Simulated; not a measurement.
# Run report: LuAs, single-point calculation

The run: single-point calculation of LuAs (Fm-3m, 2 atoms in the cell). Method and program: DFT PBEsol, scalar-relativistic, plane waves, PAW, no spin polarisation.

The structure was built on a prototype by a generator; it need not be a known phase. It belongs to a series of runs on one base structure; here: volume 22.085 Å³/atom. Figures and captions count atoms from 1; the log counts them from 0 in places.

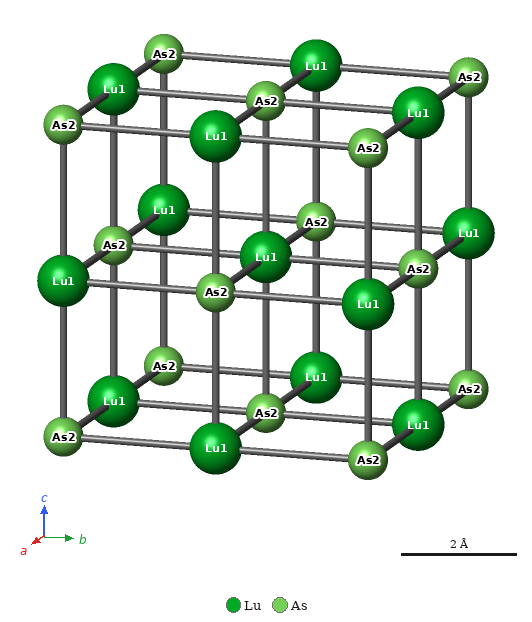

Figure 1. The structure (ball-and-stick view of the cell 4 times as large as that of the calculation, set on its symmetry axes, seen slightly off an axis; atoms are numbered from 1 in the order of the input). An atom can appear more than once, as a periodic image.

Input:
```yaml
crystal:
  lattice:
    - [0.0, 2.8056554834, 2.8056554834]
    - [2.8056554834, 0.0, 2.8056554834]
    - [2.8056554834, 2.8056554834, 0.0]
  atoms:
    - { symbol: Lu, position: [0.5, 0.5, 0.5] }
    - { symbol: As, position: [0.0, 0.0, 0.0] }
basis:
  ecutwfc: 420
  ecutrho_ratio: 4
kpoints:
  mp_grid: { grid: [10, 10, 10] }
hamiltonian:
  xc: pbesol
scf:
  occupations: { method: gaussian, width: 0.05 }
output:
  forces: true
  stress: true
  eigenvalues: true
```

Machine: 4 threads of Arm Neoverse V1, 24 GiB of memory available, shared host.

Launch command:
```bash
dft run input.yaml --threads 4 --pin off --max-ram 8192MiB --backend cpu --events-out ev --progress --plain --runs-dir out
```

Output:
```
Engine: dft, aarch64-unknown-linux-gnu
Pseudopotentials: kind: paw
Pseudopotential: Lu, paw, valence charge 25, recommended cutoff 420 eV (normal), Lu.paw
Pseudopotential: As, paw, valence charge 15, recommended cutoff 420 eV (normal), As.paw
Functional definition: PBEsol
  exchange = pbesol_x
  correlation = pbesol_c
Crystal: 2 atoms, lattice volume = 44.171 Å³
Basis set: ecut = 420 eV, 869 PW (Γ), exchange–correlation on 54×54×54 points (8 copies of the dense FFT grid, shifted against one another)
Bands: 24, of which v1, the nominal top of the filled ones, is band 20 counted from 1 (19 counted from 0)
Symmetry: 48 space group operations
Space group: Fm-3m (ITA 225), of the structure as read, at distance tolerance 3.5e-5 Å
k-points: 47 of 1000
Non-local potential: Lu, projectors of the file, l = 0: 3, l = 1: 2, l = 2: 2, l = 3: 3
Non-local potential: As, projectors of the file, l = 0: 2, l = 1: 2, l = 2: 3, l = 3: 1
PAW form: soft (Blöchl's): semilocal exchange-correlation on the pseudo side does not see the compensation charge
PAW frozen core: Lu, regenerated for the run's functional, and the local potential with it (the file was generated under x = pbe(κ = 0.804, μ = 0.2195149727645171), c = pbe(β = 0.06672455060314922))
PAW frozen core: As, regenerated for the run's functional, and the local potential with it (the file was generated under x = pbe(κ = 0.804, μ = 0.2195149727645171), c = pbe(β = 0.06672455060314922))
PAW one-centre angular grid: Lu, 590 points (default); XC on 64 Gauss nodes
PAW one-centre angular grid: As, 590 points (default); XC on 64 Gauss nodes
Initial density: superposition of atomic densities (neutral atoms: chi_scale 0, normalization atom), corrected by the library's trained network
Initial wavefunctions: pseudopotential atomic-orbital guess
Functional: x = pbesol(κ = 0.804, μ = 0.12345679012345678), c = pbesol(β = 0.046)
SCF iter   1: F=—  HF=-19427.443775 eV  |F-HF|=—  |Δ(HF+E_count)|=         —  Δρ=1.74e-3  dr2=1.47e-3  ethr=1.77e-3  ⟨swp⟩=5.1  Hψ=5493  notcnv=0
preconditioner: auto → none  [insulator: Δε(μ)=0.052 eV  Ē_g=12.944 eV  σ=0.050 eV  W_gap=0.53  n_scr=14 (ndim 8)  ℏωp=29.6 eV  f_vac=0.000  D(μ)=0.77/eV (n_scr^D=0)  ε∞_Penn≈6.2]
SCF iter   2: F=—  HF=-19427.441423 eV  |F-HF|=—  |Δ(HF+E_count)|=   2.35e-3  Δρ=8.22e-4  dr2=1.14e-4  ethr=3.67e-6  ⟨swp⟩=3.2  Hψ=3497  notcnv=0
SCF iter   3: F=—  HF=-19427.441369 eV  |F-HF|=—  |Δ(HF+E_count)|=   5.39e-5  Δρ=4.70e-4  dr2=5.16e-5  ethr=2.86e-7  ⟨swp⟩=3.1  Hψ=2491  notcnv=0
SCF iter   4: F=—  HF=-19427.441373 eV  |F-HF|=—  |Δ(HF+E_count)|=   4.28e-6  Δρ=2.38e-4  dr2=1.61e-5  ethr=1.29e-7  ⟨swp⟩=2.9  Hψ=2422  notcnv=0
SCF iter   5: F=—  HF=-19427.441375 eV  |F-HF|=—  |Δ(HF+E_count)|=   1.49e-6  Δρ=5.35e-5  dr2=5.89e-7  ethr=4.03e-8  ⟨swp⟩=2.1  Hψ=1706  notcnv=0
SCF iter   6: F=-19427.441375 eV  HF=-19427.441375 eV  |F-HF|=5.14e-9  |Δ(HF+E_count)|=   3.38e-7  Δρ=1.28e-5  dr2=3.33e-8  ethr=2.50e-10  ⟨swp⟩=8.7  Hψ=7194  notcnv=0
SCF 1 converged in 6 iterations: F = -19427.441375 eV  dr2 = 3.33e-8
  greatest PAW one-centre occupation: 0.999 electrons in one spin orbital (limit 2), on the As atom at site 1 (counted from 0), in its partial waves of l = 2
```

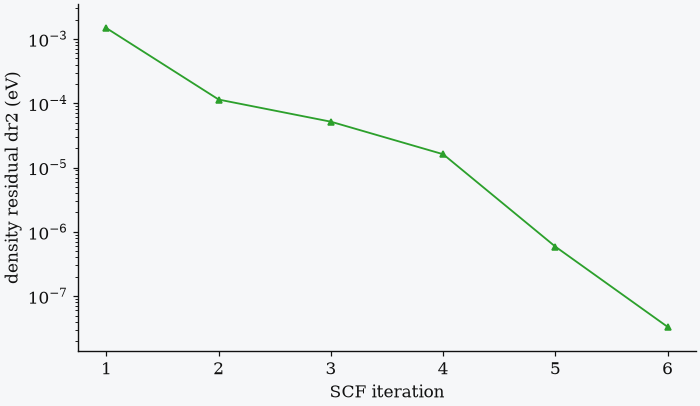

Figure 2. Convergence of the self-consistent field: density residual dr2 against the SCF iteration. The residual falls at every step.

```
SCF converged after 6 iterations
Free energy (F): -19427.441375 eV
Harris-Foulkes:  -19427.441375 eV  (|F-HF|=5.14e-9)
Internal energy: -19427.440497 eV  (E = F + TS)
E sigma→0 (E₀):  -19427.440936 eV
Entropy (-TS):   -0.000878 eV (-0.439 meV/atom)
Fermi energy:    13.965397 eV
--- Per-component energies (eV) ---
  E_band       = -161.927575
  E_kinetic    = 525.628213
  E_local      = -8105.354816  (includes V_loc(G=0)·N_el)
  E_nonlocal   = -87.238986
  E_hartree    = 3631.956826
  E_xc         = -297.387760
  E_vxc        = -339.707135  (∫ρ·V_xc dr)
  E_paw        = -9048.156676  (= ΣΔE_a)
  E_vpaw       = 580.819472  (= ΣTr[D̂ρ^β])
  E_aug_tail   = 0.000039  (compensation charges beyond the density's cutoff)
  E_ewald      = -6049.045934
  E_core_change = 2.158596  (= ΣΔE_core)
  E_smearing   = -0.000878  (= −TS)
  E_closure    = -0.000000  (closes the sum)
  Σ components = -19427.441375   (vs F -19427.441375, Δ=0.00e0)
--- Forces (eV/Å), atoms counted from 1 ---
  atom   1  Lu     0.00000000    -0.00000000    -0.00000000
  atom   2  As    -0.00000000     0.00000000     0.00000000
  max |Σ_I F_I| component: 1.62e-28 eV/Å
--- Stress (GPa, compression-positive) ---
       -0.068775       0.000000      -0.000000
       -0.000000      -0.068775       0.000000
       -0.000000       0.000000      -0.068775
  P = ⅓ Tr σ = -0.0688 GPa (-0.688 kbar)
--- Band table (eV; the first three rows and the last of 47) ---
  k-point 0: bands = ["-41.9877", "-20.6728", "-20.6728", "-20.6548", "-20.6548", "-20.6548", "-12.6471", "-12.6471", "-12.6471", "2.1681", "9.1592", "9.1592", "9.1592", "9.2025", "9.2531", "9.2531", "9.2531", "14.6293", "14.6293", "14.6293", "15.3912", "15.3912", "15.3912", "16.3571"]
  k-point 1: bands = ["-41.9873", "-20.6730", "-20.6730", "-20.6548", "-20.6547", "-20.6547", "-12.6630", "-12.6479", "-12.6479", "2.3010", "9.1543", "9.1649", "9.1649", "9.2046", "9.2495", "9.2495", "9.2532", "13.4307", "13.9434", "13.9434", "15.6516", "15.6516", "15.7597", "17.1497"]
  k-point 2: bands = ["-41.9862", "-20.6736", "-20.6736", "-20.6547", "-20.6544", "-20.6544", "-12.7040", "-12.6499", "-12.6499", "2.6767", "9.1391", "9.1810", "9.1810", "9.2103", "9.2405", "9.2405", "9.2536", "11.8057", "13.0395", "13.0395", "15.9564", "16.1476", "16.1476", "18.6231"]
  k-point 46: bands = ["-41.9819", "-20.6737", "-20.6719", "-20.6546", "-20.6537", "-20.6526", "-12.7535", "-12.7288", "-12.7010", "3.8197", "9.1778", "9.2009", "9.2152", "9.2301", "9.2316", "9.2391", "9.2500", "10.8742", "11.2910", "11.3423", "16.1758", "17.3622", "17.7623", "19.1459"]
```

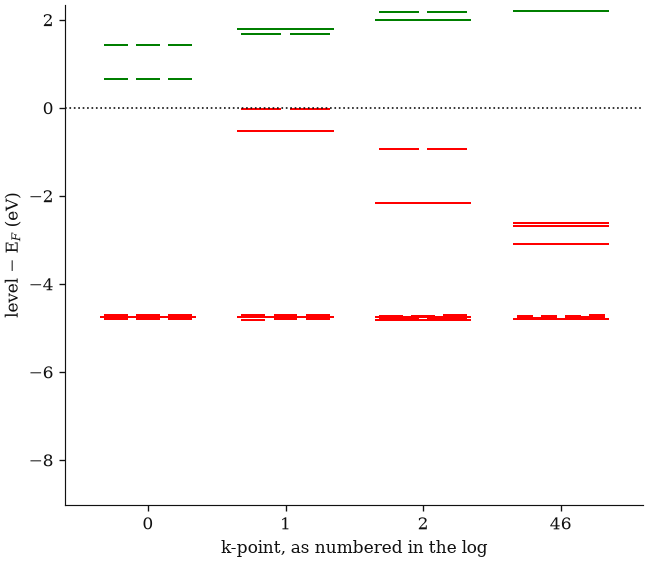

Figure 3. Kohn–Sham levels near the Fermi level (dotted) at the few k-points that the log prints; levels within 0.02 eV of each other stand side by side. The system is metallic on the full mesh.

Key numbers:

| quantity | value |
| --- | --- |
| outcome | converged |
| space group (tolerance 0.01 Å) | Fm-3m (225) |
| electrons treated | 40 |
| free energy | −19427.4414 eV |
| Fermi energy | 13.965 eV |
| gap on the k-point mesh | none (metallic) |
| pressure | −0.07 GPa |
| largest force (length of the vector) | under 0.001 eV/Å |
| wall time | 2.4 s (CPU time 5.5 s) |
| peak memory | 0.37 GiB |
